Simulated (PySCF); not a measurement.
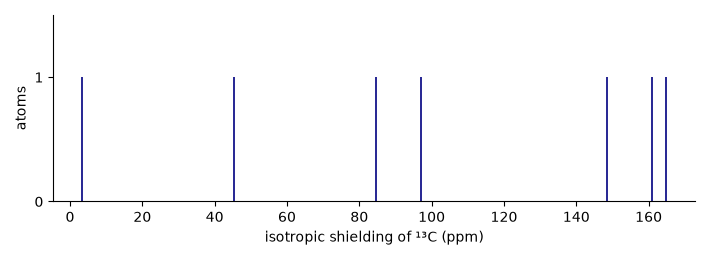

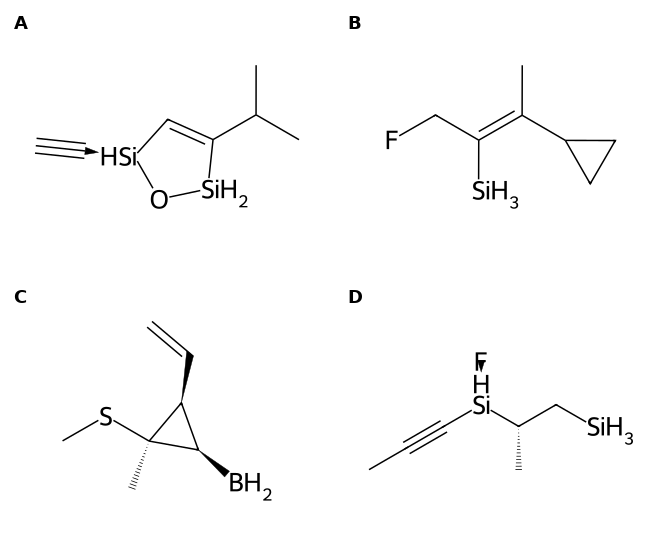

The sticks are computed shieldings of one of the molecules, for one fixed geometry (GFN2-xTB) with near-equal lines merged to their mean. Low shielding means a high chemical shift. Method: GIAO PBE0/pcSseg-1 NMR shielding, non-relativistic, gas phase (PySCF 2.14.0).

### Match the spectrum to a structure.

A, `C#C[Si@H]1C=C(C(C)C)[SiH2]O1`. Its 7 C atoms give lines at 3.4, 45.4, 84.7, 97.2, 148.5, 161.1, 164.8 ppm.

The geometry is semi-empirical. Around B, Si such bond lengths and angles can be off by a tenth of an ångström or more and by several degrees, and values that hang on the shape move with them.

Run times: 4 timed runs behind this (PBE0/pcSseg-1 NMR shielding; inputs of 22 atoms) took 94 s to 1.8 min of wall time each, on one thread of Arm Neoverse N1. The hosts were shared with other jobs.
